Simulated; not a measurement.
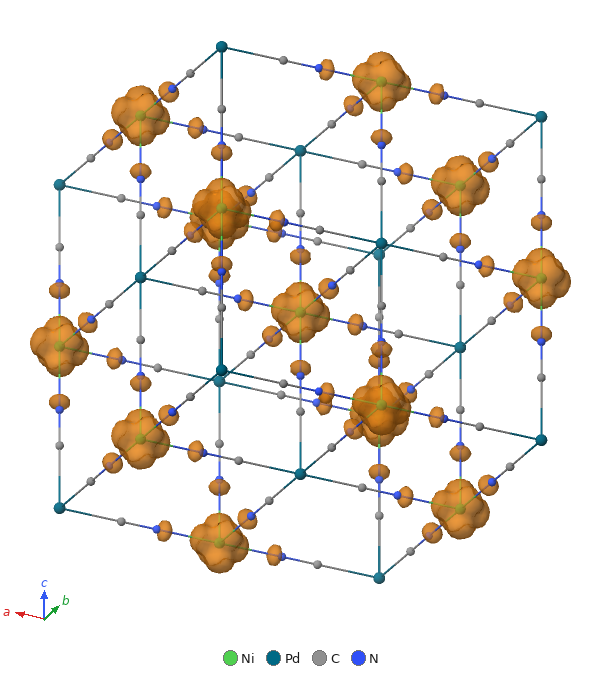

*NiPdC$_{6}$N$_{6}$. Isosurface of the magnetisation density (up minus down) at +0.1 e/Å³ (orange), seen at an oblique angle. Sticks mark near contacts.*

Space group Fm-3m; a structure generated by program, which may or may not match a known phase; spin-polarised.

Theory: DFT PBE, scalar-relativistic, plane waves, PAW.

In a PAW calculation such maps are meaningful between the atoms, not at the nuclei.

Describe the spin distribution.

The largest spin moments sit on Ni: +1.6 μB (×4) in one cell of 56 atoms: parallel main moments, as they must be, since the calculation's own cell holds one magnetic site. The cell of the calculation (14 atoms) carries 2.0 μB of net spin moment.

Timing: the PBE cell relaxation behind this took 2.9 min (wall time) on one thread of Intel Xeon Platinum 8259CL (Skylake/Cascade Lake). Shared host; development build.
